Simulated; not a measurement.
# Dielectric response of LiCl (001) films

How well do thin rocksalt LiCl (001) films screen a perpendicular field?

Program: an electronic-structure code. Level of theory: plane-wave DFT, LDA, built-in PAW. Results are calculated unless marked as measured.

## (1) The starting structure

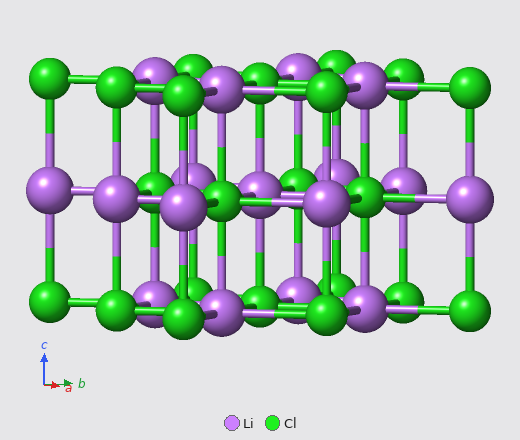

The cell as given, from the side, with the c axis up (lithium purple, chlorine green). 2×2×1 cells are drawn. Some periodic images of atoms are drawn too.

The cell holds 6 atoms: 3 Li and 3 Cl. Its edges and angles: a = 3.635 Å, b = 3.635 Å, c = 23.140 Å, α = 90.0°, β = 90.0°, γ = 90.0°. It derives from LiCl (rocksalt LiCl). Vacuum lies along c.

## (2) Relaxing the film, 6 atoms, units 3

The structure is relaxed first, because levels and dipoles at a surface follow the positions of the outer atoms.

File input.yaml:

```yaml
crystal:
  lattice:
    - [3.63452886, 0.0, 0.0]
    - [0.0, 3.63452886, 0.0]
    - [0.0, 0.0, 23.14]
  atoms:
    - { symbol: Li, position: [0.5, 0.5, 0.3889369058] }
    - { symbol: Cl, position: [0.0, 0.0, 0.3889369058] }
    - { symbol: Li, position: [0.0, 0.0, 0.5] }
    - { symbol: Cl, position: [0.5, 0.5, 0.5] }
    - { symbol: Li, position: [0.5, 0.5, 0.6110630942] }
    - { symbol: Cl, position: [0.0, 0.0, 0.6110630942] }
kpoints:
  mp_grid: { grid: [8, 8, 1] }
hamiltonian:
  xc: lda
scf:
  occupations: { method: fixed }
  convergence: { dr2_threshold: 1.0e-09 }
efield:
  axis: 3
  dipole_correction: true
  ramp_position: 0.97
  ramp_width: 0.06
relax:
  f_tol: 0.003
  max_steps: 100
output:
  write_potential: true
  write_density: true
  volumetric_format: npy
```

Command:

```sh
$ dft run input.yaml --threads 4 --pin off --max-ram 6144MiB --backend cpu --events-out ev --progress --plain --runs-dir out
```

Numbers of over 12 decimals in the logs are rounded to 6 here.

The program printed:

```text
Engine: dft, aarch64-unknown-linux-gnu
Pseudopotentials: kind: paw
Pseudopotential: Li, paw, valence charge 3, recommended cutoff 420 eV (normal), Li.paw
Pseudopotential: Cl, paw, valence charge 7, recommended cutoff 420 eV (normal), Cl.paw
Functional definition: SPW92
  exchange = slater_x
  correlation = pw_c
Crystal: 6 atoms, lattice volume = 305.675 Å³
Basis set: ecut = 420 eV, 5933 PW (Γ)
Bands: 21, of which v1, the nominal top of the filled ones, is band 15 counted from 1 (14 counted from 0)
Symmetry: 8 space group operations
k-points: 15 of 64
Non-local potential: Li, projectors of the file, l = 0: 3, l = 1: 2, l = 2: 1
Non-local potential: Cl, projectors of the file, l = 0: 2, l = 1: 2, l = 2: 2
PAW form: soft (Blöchl's): semilocal exchange-correlation on the pseudo side does not see the compensation charge
PAW frozen core: Cl, regenerated for the run's functional, and the local potential with it (the file was generated under x = pbe(κ = 0.804, μ = 0.219515), c = pbe(β = 0.066725))
PAW one-centre angular grid: Li, 110 points (default); XC on 64 Gauss nodes
PAW one-centre angular grid: Cl, 110 points (default); XC on 64 Gauss nodes
Initial density: superposition of atomic densities (neutral atoms: chi_scale 0, normalization atom), corrected by the library's trained network
Initial wavefunctions: pseudopotential atomic-orbital guess
Functional: x = slater, c = lda
SCF iter   1: F=—  HF=-3747.822573 eV  |F-HF|=—  |Δ(HF+E_count)|=         —  Δρ=3.82e-3  dr2=3.68e-2  ethr=1.77e-3  p=0.000 e·Å  D=3.44e-14 V/Å  ΔV_dip=-0.00 eV  dr2_dipole=6.50e-11  V_vac-E_F(+/−)=6.77/6.77 eV  ⟨swp⟩=5.5  Hψ=1405  notcnv=0  defer=53
efield: sawtooth ramp at fractional position 0.9700 (set: `efield.ramp_position`, or a place that a band, a saddle search or an elastic batch's reference lends), width 0.0600; the density the first Hamiltonian is built on has a dipole p = 0.000 e·Å; the dipole correction subtracts the counter field D = 3.44e-14 V/Å, which shifts the + side's vacuum level by -0.00 eV against the − side's; the planar-averaged density in the ramp window peaks in size at 2.9e-6 e/Å³
preconditioner: auto → Resta (q_TF=auto, 1.853 Å⁻¹)  ε∞=1.8  [insulator: Δε(μ)=5.283 eV  Ē_g=11.698 eV  n_scr=32 (ndim 8)  ℏωp=10.4 eV  f_vac=0.620  ε∞_Penn≈1.8  vacuum switching on, ρ_ref=9.9e-3 e/Å³]
SCF iter   2: F=—  HF=-3747.802957 eV  |F-HF|=—  |Δ(HF+E_count)|=   1.96e-2  Δρ=1.80e-3  dr2=5.72e-3  ethr=1.23e-4  p=-0.000 e·Å  D=-2.27e-6 V/Å  ΔV_dip=0.00 eV  dr2_dipole=4.67e-11  V_vac-E_F(+/−)=6.78/6.78 eV  ⟨swp⟩=3.0  Hψ=713  notcnv=0  defer=59
density mixer auto → msr1: gapped (density of states about μ 0.00 of a free-electron gas's, 32 screened modes)
SCF iter   3: F=—  HF=-3747.799684 eV  |F-HF|=—  |Δ(HF+E_count)|=   3.27e-3  Δρ=2.55e-4  dr2=2.04e-4  ethr=1.91e-5  p=0.000 e·Å  D=2.44e-6 V/Å  ΔV_dip=-0.00 eV  dr2_dipole=4.11e-11  V_vac-E_F(+/−)=6.78/6.78 eV  ⟨swp⟩=3.0  Hψ=575  notcnv=0  defer=60
SCF iter   4: F=—  HF=-3747.799658 eV  |F-HF|=—  |Δ(HF+E_count)|=   2.59e-5  Δρ=6.12e-5  dr2=1.08e-5  ethr=6.79e-7  p=-0.000 e·Å  D=-2.25e-7 V/Å  ΔV_dip=0.00 eV  dr2_dipole=4.74e-13  V_vac-E_F(+/−)=6.77/6.77 eV  ⟨swp⟩=2.0  Hψ=455  notcnv=0  defer=59
SCF iter   5: F=—  HF=-3747.799656 eV  |F-HF|=—  |Δ(HF+E_count)|=   2.20e-6  Δρ=1.73e-5  dr2=1.63e-6  ethr=3.60e-8  p=0.000 e·Å  D=1.14e-7 V/Å  ΔV_dip=-0.00 eV  dr2_dipole=1.97e-13  V_vac-E_F(+/−)=6.78/6.78 eV  ⟨swp⟩=2.1  Hψ=428  notcnv=0  defer=57
SCF iter   6: F=—  HF=-3747.799517 eV  |F-HF|=—  |Δ(HF+E_count)|=   1.40e-4  Δρ=3.62e-6  dr2=2.61e-8  ethr=5.43e-9  p=-0.000 e·Å  D=-2.97e-8 V/Å  ΔV_dip=0.00 eV  dr2_dipole=1.99e-15  V_vac-E_F(+/−)=6.77/6.77 eV  ⟨swp⟩=2.0  Hψ=450  notcnv=0  defer=49
SCF iter   7: F=—  HF=-3747.799517 eV  |F-HF|=—  |Δ(HF+E_count)|=   1.56e-8  Δρ=6.01e-7  dr2=1.45e-9  ethr=8.68e-11  p=-0.000 e·Å  D=-7.70e-8 V/Å  ΔV_dip=0.00 eV  dr2_dipole=4.50e-14  V_vac-E_F(+/−)=6.77/6.77 eV  ⟨swp⟩=2.0  Hψ=464  notcnv=0  defer=49
SCF iter   8: F=-3747.799517 eV  HF=-3747.799517 eV  |F-HF|=6.82e-12  |Δ(HF+E_count)|=  2.34e-10  Δρ=1.13e-7  dr2=4.01e-11  ethr=3.33e-12  p=0.000 e·Å  D=2.04e-8 V/Å  ΔV_dip=-0.00 eV  dr2_dipole=6.02e-15  V_vac-E_F(+/−)=6.77/6.77 eV  ⟨swp⟩=7.3  Hψ=1577  notcnv=0
SCF 1 converged in 8 iterations: F = -3747.799517 eV  dr2 = 4.01e-11
  greatest PAW one-centre occupation: 1.000 electrons in one spin orbital (limit 2), on the Li atom at site 2 (counted from 0), in its partial waves of l = 0
relax step   1: F+E_penalty+E_count = -3747.79951667 eV  Δ(F+E_penalty+E_count) = +0.000e0 eV  max|allowed force component| = 3.756e-1 eV/Å  Δτ_max = 0.0000 Å  (8 SCF iters, accepted)
Initial density: handed on by an earlier stage of this run
Initial wavefunctions: those handed on with the density
iter 1 solved again at ethr=6.01e-5 eV; its pass at ethr=3.10e-3 eV (dr2=1.80e-2 eV) is discarded
SCF iter   1: F=—  HF=-3747.869116 eV  |F-HF|=—  |Δ(HF+E_count)|=         —  Δρ=2.22e-3  dr2=1.82e-2  ethr=6.01e-5  p=0.000 e·Å  D=2.04e-8 V/Å  ΔV_dip=-0.00 eV  dr2_dipole=3.00e-14  V_vac-E_F(+/−)=6.85/6.85 eV  ⟨swp⟩=2.4  Hψ=1514  notcnv=0  defer=55
efield: sawtooth ramp at fractional position 0.9700 (set: `efield.ramp_position`, or a place that a band, a saddle search or an elastic batch's reference lends), width 0.0600; the density the first Hamiltonian is built on has a dipole p = 0.000 e·Å; the dipole correction subtracts the counter field D = 2.04e-8 V/Å, which shifts the + side's vacuum level by -0.00 eV against the − side's; the planar-averaged density in the ramp window peaks in size at 7.6e-7 e/Å³
preconditioner: auto → Resta (q_TF=auto, 1.853 Å⁻¹)  ε∞=1.8  [insulator: Δε(μ)=5.788 eV  Ē_g=11.997 eV  n_scr=32 (ndim 8)  ℏωp=10.4 eV  f_vac=0.631  ε∞_Penn≈1.8  vacuum switching on, ρ_ref=1.0e-2 e/Å³]
SCF iter   2: F=—  HF=-3747.873320 eV  |F-HF|=—  |Δ(HF+E_count)|=   4.20e-3  Δρ=1.13e-3  dr2=4.86e-3  ethr=6.01e-5  p=-0.000 e·Å  D=-4.53e-8 V/Å  ΔV_dip=0.00 eV  dr2_dipole=7.21e-16  V_vac-E_F(+/−)=7.01/7.01 eV  ⟨swp⟩=3.3  Hψ=472  notcnv=0  defer=60  κ⁻¹=1.0e0(r=1)
density mixer auto → broyden: gapped, where msr1 would fit the directions that read negative (density of states about μ 0.00 of a free-electron gas's, 32 screened modes)
SCF iter   3: F=—  HF=-3747.877532 eV  |F-HF|=—  |Δ(HF+E_count)|=   4.21e-3  Δρ=2.61e-4  dr2=3.02e-4  ethr=1.62e-5  p=-0.000 e·Å  D=-5.13e-8 V/Å  ΔV_dip=0.00 eV  dr2_dipole=1.30e-13  V_vac-E_F(+/−)=7.17/7.17 eV  ⟨swp⟩=4.5  Hψ=560  notcnv=0  defer=60  κ⁻¹=9.3e-2(r=2)
[...]
density mixer auto → broyden: gapped, where msr1 would fit the directions that read negative (density of states about μ 0.00 of a free-electron gas's, 32 screened modes)
SCF iter   3: F=—  HF=-3747.886811 eV  |F-HF|=—  |Δ(HF+E_count)|=   3.15e-4  Δρ=4.37e-4  dr2=4.10e-4  ethr=6.23e-6  p=0.000 e·Å  D=3.03e-7 V/Å  ΔV_dip=-0.00 eV  dr2_dipole=3.57e-13  V_vac-E_F(+/−)=7.06/7.06 eV  ⟨swp⟩=3.2  Hψ=504  notcnv=0  defer=60  κ⁻¹=1.1e-2(r=2)
SCF iter   4: F=—  HF=-3747.887009 eV  |F-HF|=—  |Δ(HF+E_count)|=   1.99e-4  Δρ=7.54e-5  dr2=1.40e-5  ethr=1.37e-6  p=-0.000 e·Å  D=-1.99e-8 V/Å  ΔV_dip=0.00 eV  dr2_dipole=4.11e-14  V_vac-E_F(+/−)=7.07/7.07 eV  ⟨swp⟩=3.6  Hψ=500  notcnv=0  defer=60  κ⁻¹=3.4e-4(r=3)
SCF iter   5: F=—  HF=-3747.887021 eV  |F-HF|=—  |Δ(HF+E_count)|=   1.17e-5  Δρ=2.09e-5  dr2=1.16e-6  ethr=4.66e-8  p=0.000 e·Å  D=6.78e-8 V/Å  ΔV_dip=-0.00 eV  dr2_dipole=5.96e-15  V_vac-E_F(+/−)=7.08/7.08 eV  ⟨swp⟩=2.2  Hψ=418  notcnv=0  defer=60  κ⁻¹=3.3e-5(r=4)
SCF iter   6: F=—  HF=-3747.886879 eV  |F-HF|=—  |Δ(HF+E_count)|=   1.42e-4  Δρ=4.19e-6  dr2=3.14e-8  ethr=3.88e-9  p=0.000 e·Å  D=3.92e-8 V/Å  ΔV_dip=-0.00 eV  dr2_dipole=3.21e-17  V_vac-E_F(+/−)=7.08/7.08 eV  ⟨swp⟩=2.6  Hψ=491  notcnv=0  defer=53  κ⁻¹=4.2e-7(r=5)
SCF iter   7: F=—  HF=-3747.886879 eV  |F-HF|=—  |Δ(HF+E_count)|=   4.78e-8  Δρ=6.93e-7  dr2=1.05e-9  ethr=1.05e-10  p=0.000 e·Å  D=3.31e-8 V/Å  ΔV_dip=-0.00 eV  dr2_dipole=8.13e-15  V_vac-E_F(+/−)=7.08/7.08 eV  ⟨swp⟩=2.1  Hψ=467  notcnv=0  defer=53  κ⁻¹=1.7e-8(r=6)
SCF iter   8: F=-3747.886879 eV  HF=-3747.886879 eV  |F-HF|=3.18e-11  |Δ(HF+E_count)|=  8.67e-10  Δρ=2.24e-7  dr2=1.15e-10  ethr=3.33e-12  p=0.000 e·Å  D=7.11e-8 V/Å  ΔV_dip=-0.00 eV  dr2_dipole=9.60e-16  V_vac-E_F(+/−)=7.08/7.08 eV  ⟨swp⟩=7.6  Hψ=1649  notcnv=0
SCF 3 converged in 8 iterations: F = -3747.886879 eV  dr2 = 1.15e-10
relax step   3: F+E_penalty+E_count = -3747.88687868 eV  Δ(F+E_penalty+E_count) = -9.256e-3 eV  max|allowed force component| = 8.826e-2 eV/Å  Δτ_max = 0.1177 Å  (8 SCF iters, accepted)
[...]
relax step   4: F+E_penalty+E_count = -3747.89086645 eV  Δ(F+E_penalty+E_count) = -3.988e-3 eV  max|allowed force component| = 2.834e-3 eV/Å  Δτ_max = 0.0382 Å  (7 SCF iters, accepted)
SCF iter   1: F=—  HF=-3747.891017 eV  |F-HF|=—  |Δ(HF+E_count)|=         —  Δρ=3.81e-5  dr2=1.19e-5  ethr=6.12e-7  p=-0.000 e·Å  D=-2.90e-9 V/Å  ΔV_dip=0.00 eV  dr2_dipole=8.68e-15  V_vac-E_F(+/−)=7.14/7.14 eV  ⟨swp⟩=2.1  Hψ=722  notcnv=0  defer=60
efield: sawtooth ramp at fractional position 0.9700 (set: `efield.ramp_position`, or a place that a band, a saddle search or an elastic batch's reference lends), width 0.0600; the density the first Hamiltonian is built on has a dipole p = -0.000 e·Å; the dipole correction subtracts the counter field D = -2.90e-9 V/Å, which shifts the + side's vacuum level by +0.00 eV against the − side's; the planar-averaged density in the ramp window peaks in size at 1.0e-6 e/Å³
preconditioner: auto → Resta (q_TF=auto, 1.853 Å⁻¹)  ε∞=1.8  [insulator: Δε(μ)=5.664 eV  Ē_g=12.008 eV  n_scr=32 (ndim 8)  ℏωp=10.4 eV  f_vac=0.631  ε∞_Penn≈1.8  vacuum switching on, ρ_ref=1.0e-2 e/Å³]
SCF iter   2: F=—  HF=-3747.891014 eV  |F-HF|=—  |Δ(HF+E_count)|=   3.32e-6  Δρ=1.66e-5  dr2=5.56e-7  ethr=3.97e-8  p=-0.000 e·Å  D=-3.24e-8 V/Å  ΔV_dip=0.00 eV  dr2_dipole=1.37e-15  V_vac-E_F(+/−)=7.14/7.14 eV  ⟨swp⟩=2.1  Hψ=539  notcnv=0  defer=30  κ⁻¹=1.0e0(r=1)
density mixer auto → broyden: gapped, where msr1 would fit the directions that read negative (density of states about μ 0.00 of a free-electron gas's, 32 screened modes)
SCF iter   3: F=—  HF=-3747.890875 eV  |F-HF|=—  |Δ(HF+E_count)|=   1.39e-4  Δρ=7.84e-6  dr2=1.45e-7  ethr=1.85e-9  p=-0.000 e·Å  D=-2.09e-8 V/Å  ΔV_dip=0.00 eV  dr2_dipole=3.62e-16  V_vac-E_F(+/−)=7.14/7.14 eV  ⟨swp⟩=2.3  Hψ=453  notcnv=0  defer=20  κ⁻¹=1.5e-2(r=2)
SCF iter   4: F=—  HF=-3747.890875 eV  |F-HF|=—  |Δ(HF+E_count)|=   7.62e-8  Δρ=1.08e-6  dr2=4.59e-9  ethr=4.83e-10  p=-0.000 e·Å  D=-3.20e-8 V/Å  ΔV_dip=0.00 eV  dr2_dipole=3.17e-16  V_vac-E_F(+/−)=7.14/7.14 eV  ⟨swp⟩=2.5  Hψ=466  notcnv=0  defer=20  κ⁻¹=4.5e-4(r=3)
SCF iter   5: F=-3747.890875 eV  HF=-3747.890875 eV  |F-HF|=2.51e-10  |Δ(HF+E_count)|=   2.17e-9  Δρ=3.30e-7  dr2=3.57e-10  ethr=3.33e-12  p=-0.000 e·Å  D=-2.28e-8 V/Å  ΔV_dip=0.00 eV  dr2_dipole=8.89e-15  V_vac-E_F(+/−)=7.14/7.14 eV  ⟨swp⟩=8.4  Hψ=1704  notcnv=0
SCF 5 converged in 5 iterations: F = -3747.890875 eV  dr2 = 3.57e-10
relax step   5: F+E_penalty+E_count = -3747.89087521 eV  Δ(F+E_penalty+E_count) = -8.762e-6 eV  max|allowed force component| = 2.775e-5 eV/Å  Δτ_max = 0.0017 Å  (5 SCF iters, accepted)
NSCF: frozen V_eff on 15 k-points
the band table was solved once a step of the walk had ended and its energy, with any forces and stress, was formed, with the checks that follow a solve (2603 applications of the Hamiltonian). They found nothing against the state; the energy, forces and stress were not computed again (output.eigenvalues in the input reference)
SCF converged after 5 iterations
Stability not checked: this state was not tested for a lower state beside it, because the mixer in use, unlike msr1, does not test its closes by its own steps (another_mixer; see scf.mixing.algorithm and scf.lower_state_search)
Free energy (F): -3747.890875 eV
Harris-Foulkes:  -3747.890875 eV  (|F-HF|=2.51e-10)
Internal energy: -3747.890875 eV  (E = F + TS)
E sigma→0 (E₀):  -3747.890875 eV
Fermi energy:    -4.282160 eV
Dipole field:    D = 0.000000 V/Å  (p = 0.000000 e·Å, saw-weighted, corrected)
Work function:   Φ+ = 7.1375 eV   Φ− = 7.1375 eV
Levels:          The Fermi level and band energies are counted from a zero that moves with the ramp; work functions are not
--- Per-component energies (eV) ---
  E_band       = -480.674381
  E_kinetic    = 549.269674
  E_local      = -12477.492012  (includes V_loc(G=0)·N_el)
  E_nonlocal   = -8.469192
  E_hartree    = 5946.111123
  E_xc         = -350.381034
  E_vxc        = -406.934134  (∫ρ·V_xc dr)
  E_paw        = -1931.469997  (= ΣΔE_a)
  E_vpaw       = -29.270699  (= ΣTr[D̂ρ^β])
  E_aug_tail   = 0.000330  (compensation charges beyond the density's cutoff)
  E_efield     = 0.000000  (sawtooth field / dipole correction)
  E_vefield    = 0.000000  (∫n·V_field dr)
  E_ewald      = 4523.968757
  E_core_change = 0.571475  (= ΣΔE_core)
  E_smearing   = -0.000000  (= −TS)
  E_closure    = -0.000000  (closes the sum)
  Σ components = -3747.890875   (vs F -3747.890875, Δ=0.00e0)
--- Forces (eV/Å), atoms counted from 1 ---
  atom   1  Li    -0.00000000     0.00000000     0.00002611
  atom   2  Cl     0.00000000     0.00000000    -0.00002775
  atom   3  Li    -0.00000000     0.00000000     0.00000006
  atom   4  Cl    -0.00000000     0.00000000    -0.00000009
  atom   5  Li    -0.00000000     0.00000000    -0.00002598
  atom   6  Cl    -0.00000000     0.00000000     0.00002763
  max |Σ_I F_I| component: 1.64e-8 eV/Å
--- Band table (eV; the first three rows and the last of 15) ---
  k-point 0: bands = [... 11 lower, -4.6755, -4.6255, -4.3128, -4.3128, 1.3847, 1.6851, 2.8781, 3.3663, ... 2 higher]
  k-point 1: bands = [... 11 lower, -4.6282, -4.5783, -4.4738, -4.2997, 1.6557, 1.8059, 3.0608, 3.5108, ... 2 higher]
  k-point 2: bands = [... 11 lower, -4.7387, -4.5450, -4.5091, -4.2822, 2.0691, 2.2504, 3.1734, 3.6099, ... 2 higher]
  k-point 14: bands = [... 11 lower, -5.5456, -5.5456, -4.9102, -4.8774, 3.3391, 3.6064, 4.2196, 4.2373, ... 2 higher]
--- Relaxed structure (5 steps of the walk, 5 accepted, 0 SCFs on fresh bases) ---
  F+E_penalty+E_count = -3747.89087521 eV   max|allowed force component| = 2.775e-5 eV/Å
  atoms:
    - { symbol: Li, position: [0.5, 0.5, 0.398722] }
    - { symbol: Cl, position: [0, 0.0, 0.393193] }
    - { symbol: Li, position: [0, 0.0, 0.500000] }
    - { symbol: Cl, position: [0.5, 0.5, 0.500000] }
    - { symbol: Li, position: [0.5, 0.5, 0.601278] }
    - { symbol: Cl, position: [0, 0.0, 0.606807] }
```

Wall time 7.7 s (4 threads of Arm Neoverse V2, shared host); peak memory 0.5 GiB.

Relaxation path:

| step | energy less that of the first step (eV) | largest force component (eV/Å) |
| --- | --- | --- |
| 1 | 0.0000 | 0.3756 |
| 2 | -0.0781 | 0.1451 |
| 3 | -0.0874 | 0.0883 |
| 4 | -0.0913 | 0.0028 |
| 5 | -0.0914 | 0.0000 |

The run keeps the 8 symmetry operations that it works with, so distortions that break them were not tested.

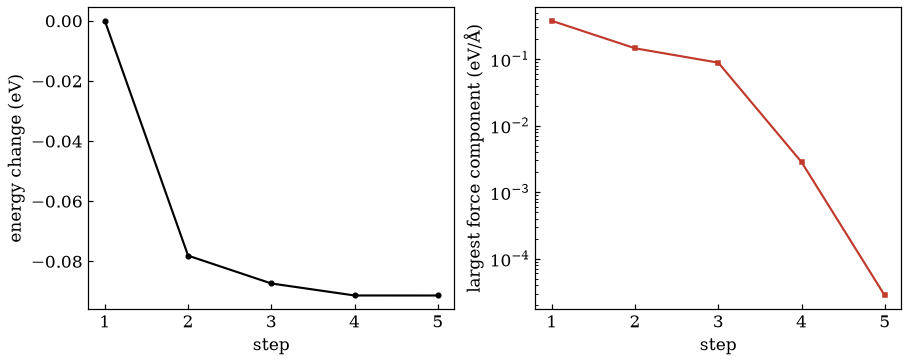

Energy and largest force along the relaxation.

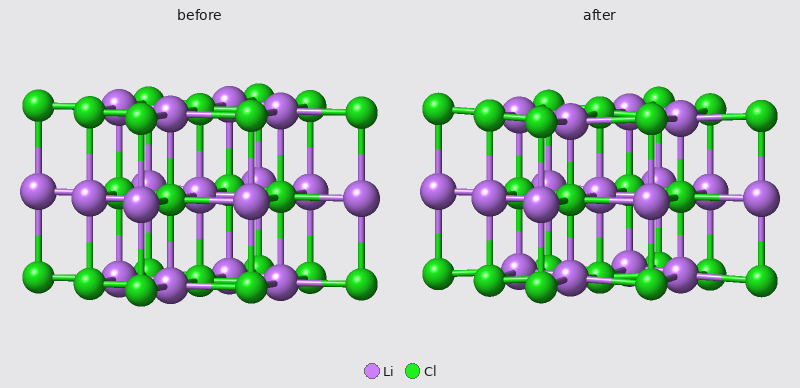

Before and after, at one scale.

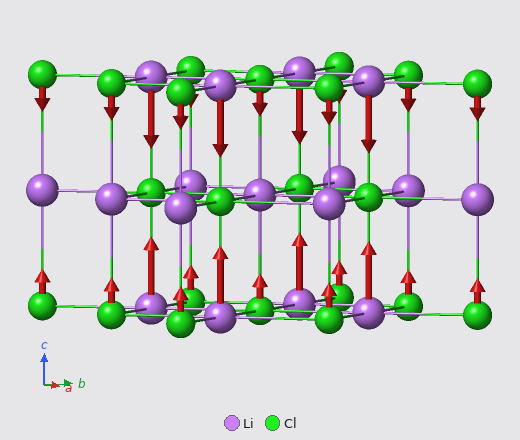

Displacements in the relaxation, exaggerated; the longest in the cell stands for 0.23 Å. 2×2×1 cells are drawn. Some periodic images of atoms are drawn too.

The atoms that moved most (Å):

| atom | dx | dy | dz | length |
| --- | --- | --- | --- | --- |
| Li1 | 0.000 | 0.000 | 0.226 | 0.226 |
| Li5 | 0.000 | 0.000 | -0.226 | 0.226 |
| Cl2 | 0.000 | 0.000 | 0.098 | 0.098 |
| Cl6 | 0.000 | 0.000 | -0.098 | 0.098 |

The relaxed structure:

```xyz
6
Lattice="3.6345 0.0000 0.0000 0.0000 3.6345 0.0000 0.0000 0.0000 23.1400" Properties=species:S:1:pos:R:3
Li    1.8173    1.8173    9.2264
Cl    0.0000    0.0000    9.0985
Li    0.0000    0.0000   11.5700
Cl    1.8173    1.8173   11.5700
Li    1.8173    1.8173   13.9136
Cl    0.0000    0.0000   14.0415
```

Numbers from this step:

| Item | Value |
| --- | --- |
| gap on the k-mesh | 5.667 eV |
| dipole along the normal | 1.35e-7 e·Å |
| ionisation energy, upper face | 7.138 eV |
| electron affinity, upper face | 1.471 eV |

Running mean over 2.57 Å of the planar mean; the ramp of the sawtooth is left out. The electron's electrostatic potential energy less the highest filled level by z:

| z (Å) | electron's electrostatic potential energy less the highest filled level (eV) |
| --- | --- |
| 4 | 7.14 |
| 5 | 7.14 |
| 6 | 7.12 |
| 7 | 6.77 |
| 8 | 3.08 |
| 9 | 0.692 |
| 10 | 0.0773 |
| 11 | 0.274 |
| 12 | 0.372 |
| 13 | -0.0307 |
| 14 | 0.631 |
| 15 | 2.42 |
| 16 | 6.56 |
| 17 | 7.11 |
| 18 | 7.14 |
| 19 | 7.14 |
| 20 | 7.14 |

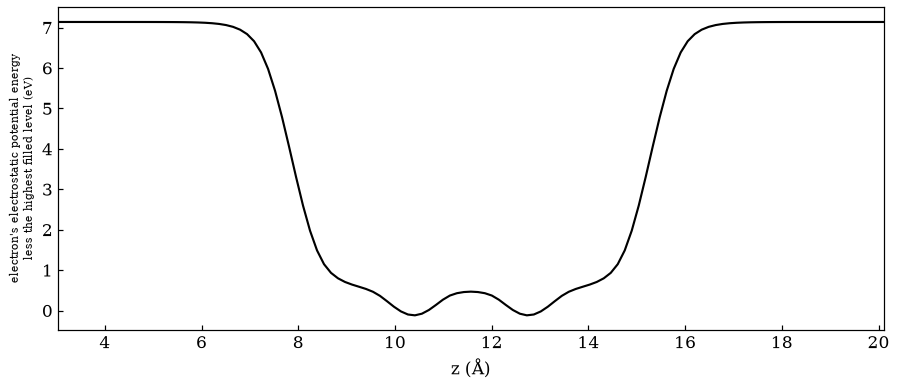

Electron's electrostatic potential energy less the highest filled level, plotted against z.

The relaxation took 5 steps and lowered the energy by 0.091 eV; the largest force on the free atoms ends at 2.8e-5 eV/Å.

The gap is 5.67 eV, with the valence edge 7.14 eV and the conduction edge 1.47 eV under the upper vacuum level.

[end of part 1 of 5]

[Logs are printed without paths, hosts, clocks, repeated set-up lines and the standing remarks that a program may print on its own settings, such as how far it seeks lower states.]

[Hosts, paths, dates, database ids (printed as entryN), source tags and the programs' standing remarks are cut or masked in the printed files.]

[Maps of the electrostatic potential energy from the program leave out the sawtooth potential of an applied field or a dipole correction, so their vacuum need not be flat; planar profiles and work functions include it.]
